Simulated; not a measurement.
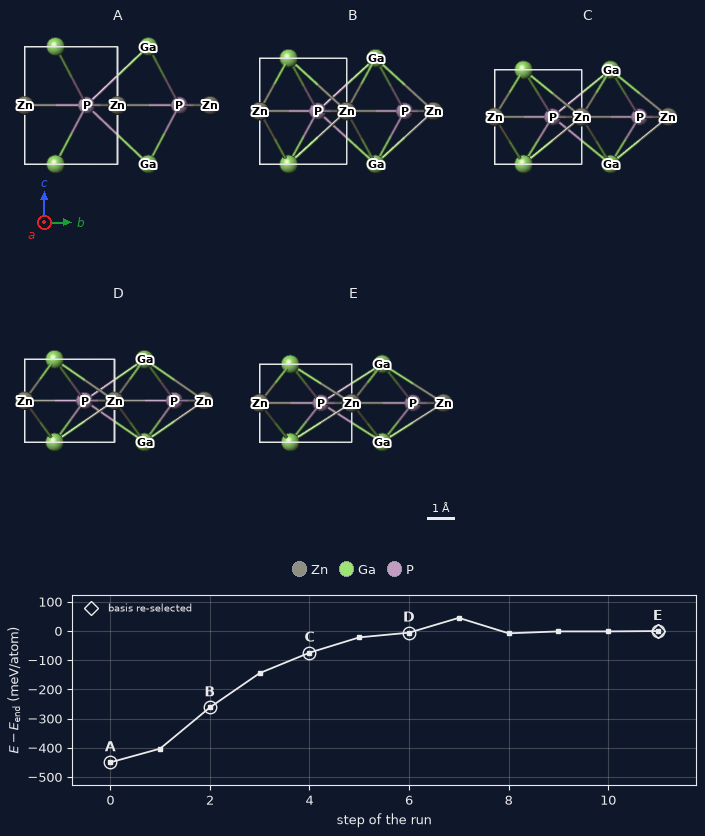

Frames of a relaxation of a crystal of ZnGaP (a generated structure, set up in P-6m2), marked on the history of the run. Style: ball-and-stick. Shown: the cell of the calculation, repeated 1 × 2 × 1 with one cell outlined, along the a axis.

The run lets cell and atoms move.

Level of theory: Kohn-Sham DFT of a periodic cell, PBE, built-in PAW.

Input file:
```yaml
crystal:
  lattice:
    - [4.01594, 0.0, 0.0]
    - [-2.00797, 3.47791, 0.0]
    - [0.0, 0.0, 4.4042]
  atoms:
    - { symbol: Zn, position: [0.0, 0.0, 0.5] }
    - { symbol: Ga, position: [0.66667, 0.33333, 0.0] }
    - { symbol: P, position: [0.33333, 0.66667, 0.5] }
hamiltonian:
  xc: pbe
  pseudopotentials: { kind: paw }
kpoints:
  mp_grid: { grid: [8, 8, 6] }
scf:
  occupations: { method: fermi_dirac, width: 0.05 }
output:
  forces: true
  stress: true
  eigenvalues: true
relax:
  f_tol: 0.01
  max_steps: 40
  cell: { stress_tol: 0.05, p_target: 30.0 }
```

Run as
```bash
dft run input.yaml --threads 2 --pin off --max-ram 5632MiB --backend cpu --events-out ev --progress --plain --runs-dir out
```

What happens along the run?

The atoms keep their places relative to the cell (all moves are under 0.005 Å). Cell: a = b 4.016 → 3.979 Å (−0.9 %), c 4.404 → 2.922 Å (−33.7 %). Volume −34.9 %. Among the contacts that change: P–P 4.404 → 2.922 Å, Ga–P 3.198 → 2.722 Å, Ga–Zn 3.198 → 2.722 Å, P–Zn 2.319 → 2.297 Å. The space group stays P-6m2 (No. 187). The energy rises by 449 meV per atom in 10 accepted moves (11 points after the start). With the target pressure of 30 GPa, the enthalpy E + pV changes by −889 meV per atom. All forces vanish by symmetry, so only the cell relaxes. The pressure goes from −0.06 to 29.96 GPa. The SCF was repeated once at an unchanged geometry on a basis and grid sized afresh for the cell, which shifted the energy by 1.2 meV per atom at most. Energy changes below include the shifts from bases selected anew. From step 0 to 2: volume −20.9 %, energy +188 meV per atom. From step 2 to 4: volume −11.1 %, energy +187 meV per atom. From step 4 to 6: volume −6.0 %, energy +68.5 meV per atom. From step 6 to 11: volume −1.4 %, energy +5.5 meV per atom.

| step | E − E(0), meV/atom | pressure, GPa | volume, Å³/atom | note |
| --- | --- | --- | --- | --- |
| 0 | 0.00 | -0.06 | 20.505 |  |
| 1 | 46.91 | 7.76 | 18.134 |  |
| 2 | 188.08 | 18.86 | 16.212 |  |
| 3 | 305.52 | 26.03 | 15.100 |  |
| 4 | 375.40 | 29.56 | 14.410 |  |
| 5 | 427.84 | 31.37 | 13.911 |  |
| 6 | 443.92 | 30.96 | 13.538 |  |
| 7 | 494.61 | 33.21 | 13.120 |  |
| 8 | 441.76 | 29.63 | 13.390 |  |
| 9 | 448.22 | 29.93 | 13.355 |  |
| 10 | 448.22 | 29.99 | 13.354 |  |
| 11 | 449.43 | 29.96 | 13.354 | same geometry, new basis |

Time and hardware: the PBE cell relaxation behind this (3 atoms in its input) took 22 s on 2 threads of Intel Xeon 6975P-C (Granite Rapids), with a peak memory of 0.44 GiB. The host was shared with other jobs. The program was a development build.
